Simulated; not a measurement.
# FH4NO2Si: what the fields show

```tsv
atom	x (Å)	y (Å)	z (Å)
Si	-0.1202	-0.0902	0.3991
F	1.0223	0.0049	1.5509
N	0.7549	0.1856	-1.0435
H	1.7088	0.5275	-1.0198
O	-1.3371	0.9638	0.7481
O	-0.8732	-1.5521	0.4191
H	0.3078	0.3406	-1.9397
H	-1.0778	1.8784	0.9055
H	-0.3854	-2.2584	-0.0200
```

Computed with an electronic-structure code, RKS B3LYP-D4/def2-SVP.

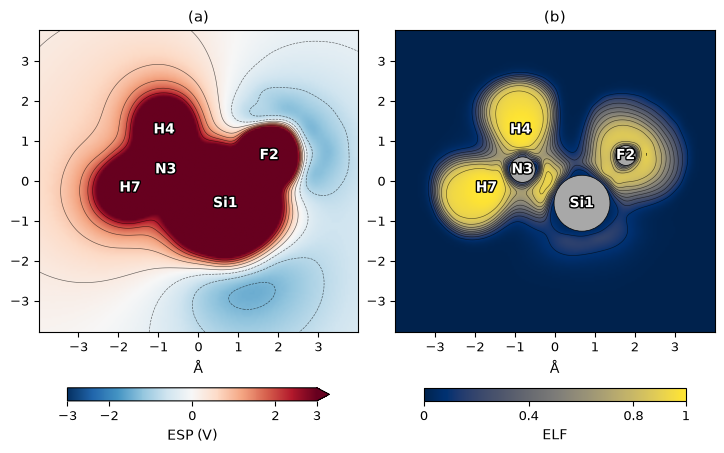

Figure 1. (a) electrostatic potential; (b) electron localisation function on the plane of atoms F2, Si1 and N3. Grey discs cover the atomic cores in the ELF map.

Interpret the plot.

Answer.
- Atoms in the plane: Si, F, N and H.
- Si–F (1.63 Å): the ELF peaks at about 0.85 in the valence shell of F, 0.6 Å from its nucleus, and is about 0.45 at the midpoint.
- Si–N (1.71 Å): the ELF peaks at about 0.90 between the atoms: a polar covalent bond.
- N–H (1.01 Å): the ELF climbs to about 1 towards the hydrogen, as it does in any bond to H: an ordinary covalent bond to hydrogen.
- The ELF also peaks beside F2, away from the bonds: lone-pair regions.
- In this plane, outside the dense part of the molecule, the potential is most negative (−1.5 V) near O5, which lies off the plane.

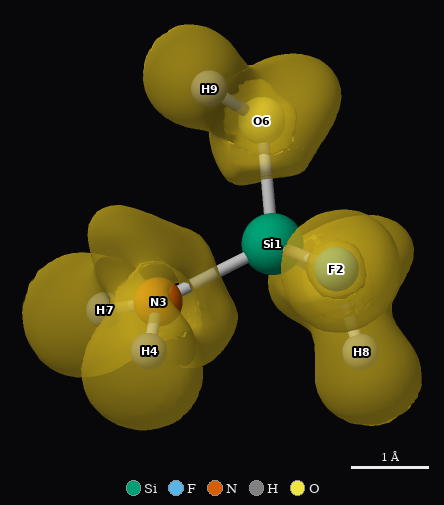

Figure 2. Isosurface of the ELF at 0.75 (yellow), seen at a tilt. Only the valence region is drawn (cores and ρ < 0.01 e/Å³ removed).

Identify the bonds, lone pairs and shells in this picture.

Answer. At this value the surface marks out one region wrapped around F (its lone pairs, merged into a ring or cap), one joined region spread over several atoms (H, N), in which their bonds and any lone pairs are merged and two joined regions spread over several atoms (H, O), in which their bonds and any lone pairs are merged.


 Si–O (1.64 Å): the ELF peaks at about 0.90 between the atoms, as expected for a shared but strongly polarised pair.

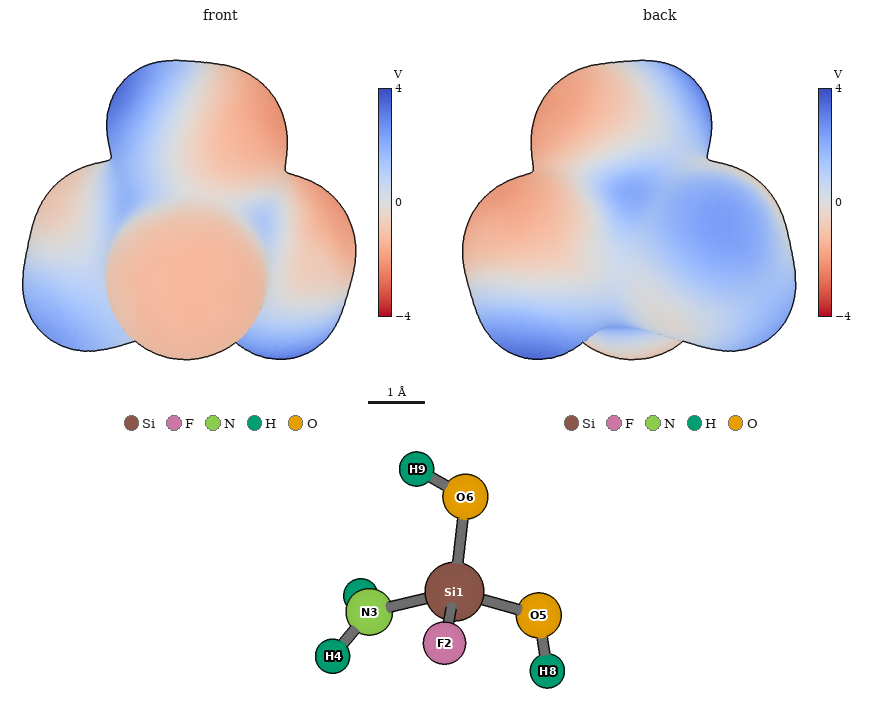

Figure 3. The electrostatic potential painted on the density surface at 0.004 e/bohr³, seen from the front and from behind; the colour scale runs from red (negative) to blue (positive). The bare structure is drawn below in the same view.

Describe the electrostatic potential map.

Answer. The most negative region (about −2.0 V, or −46 kcal/mol for a unit charge) lies over O6, the most positive (about +3.2 V, or +74 kcal/mol for a unit charge) over H8 and H9. O6 is a likely acceptor of a hydrogen bond.

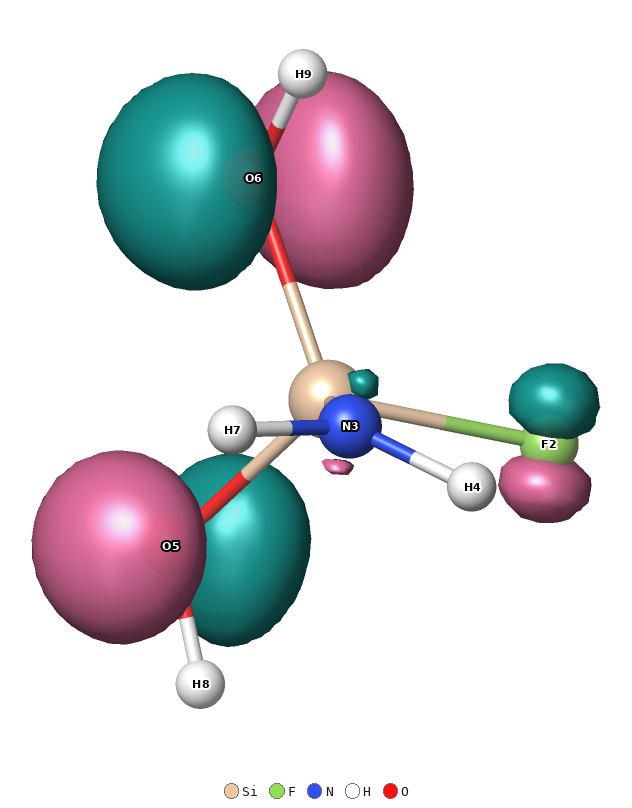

Figure 4. The HOMO−1 at ±0.2 Å⁻³ᐟ² (teal and pink are the two phases), seen at an oblique angle.

Where does this orbital lie, and at what energy?

Answer. Its weight (Hirshfeld) is mainly on O6 (about 50 %) and O5 (about 30 %); largely a combination of lone pairs on O6 and O5. Its energy is −8.76 eV.

Cost: the B3LYP-D4/def2-SVP relaxation behind this (9 atoms in its input) took 17 s of wall time on 2 threads of Arm Neoverse V2, with a peak memory of 0.18 GiB. Command: `dft run input.yaml --threads 2 --pin off --max-ram 3072MiB --backend cpu --events-out ev --progress --plain --runs-dir out`. The host was shared, so the time is rough. The program was a development build.
